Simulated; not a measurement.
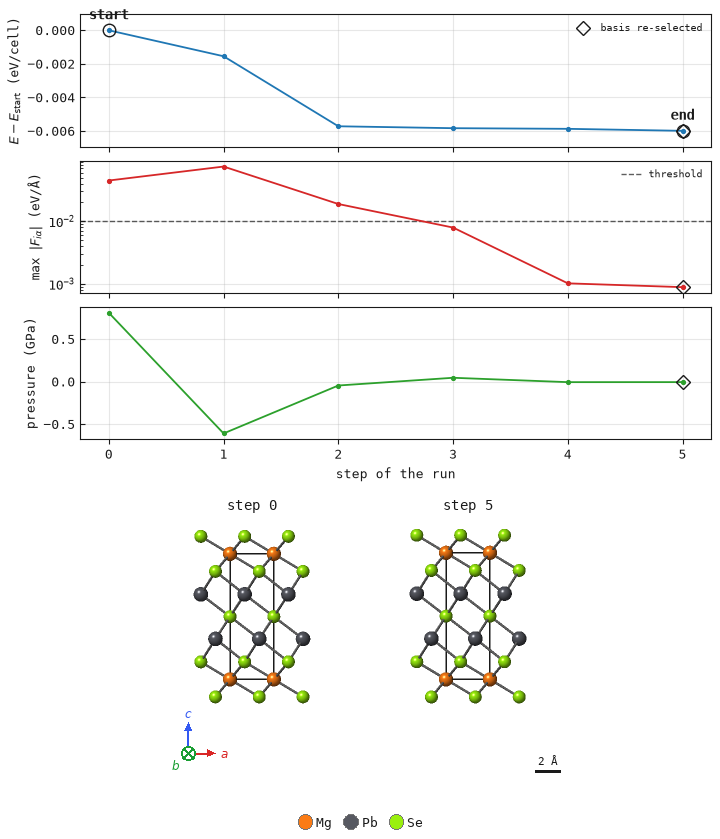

First and last geometry of a relaxation of crystalline MgPb₂Se₃ (built on the CaSm2S3-164 type type), with the history of the run. A ball-and-stick model of the cell of the calculation, seen along the b axis.

Computed with an electronic-structure code, DFT, r2SCAN+rVV10, plane waves, PAW.

The input:
```yaml
crystal:
  lattice:
    - [4.1564162992, 0.0, 0.0]
    - [-2.0782081496, 3.5995621038, 0.0]
    - [0.0, 0.0, 10.3187603986]
  atoms:
    - { symbol: Mg, position: [0.0, 0.0, 0.0] }
    - { symbol: Pb, position: [0.3333333333, 0.6666666667, 0.6773169146] }
    - { symbol: Pb, position: [0.6666666667, 0.3333333333, 0.3226830854] }
    - { symbol: Se, position: [0.3333333333, 0.6666666667, 0.1396076119] }
    - { symbol: Se, position: [0.6666666667, 0.3333333333, 0.8603923881] }
    - { symbol: Se, position: [0.0, 0.0, 0.5] }
kpoints:
  mp_grid: { grid: [6, 6, 2] }
hamiltonian:
  xc: r2scan
  dispersion: rvv10
scf:
  occupations: { method: fermi_dirac, width: 0.03 }
relax:
  f_tol: 0.01
  cell: {}
  max_steps: 120
```

Run as
```bash
dft run input.yaml --threads 2 --pin off --max-ram 2211MiB --backend cpu --events-out ev --progress --plain --runs-dir out
```

Read the history and describe the run.

Answer. It converged. After 4 accepted moves (5 points after the start) the energy has fallen by 6.0 meV per cell of the calculation. The largest force component goes from 0.045 to 0.00089 eV/Å. Pressure: 0.81 GPa at the start and −0.01 GPa at the end. At 1 point the geometry stayed and the basis and grid were re-selected for the new cell (energy shift of 0.1 meV per cell of the calculation at most each time). The largest moves relative to the cell, 0.006 Å, are those of Se4 and Se5. Se5 goes along +c. By element the largest moves are Se 0.006 Å, Pb 0.002 Å. Mg stays in place. The volume changes by +1.3 %, with a = b 4.156 → 4.167 Å (+0.2 %), c 10.319 → 10.404 Å (+0.8 %). Some distances before and after: Pb2–Se5 3.054 → 3.070 Å, Pb2–Se6 3.018 → 3.033 Å, Mg1–Se4 2.799 → 2.807 Å. The space group stays P-3m1 (No. 164). Cost: 50 s on 2 threads of Intel(R) Xeon(R) Platinum 8488C (Sapphire Rapids) (shared host), peak memory 1.1 GiB.
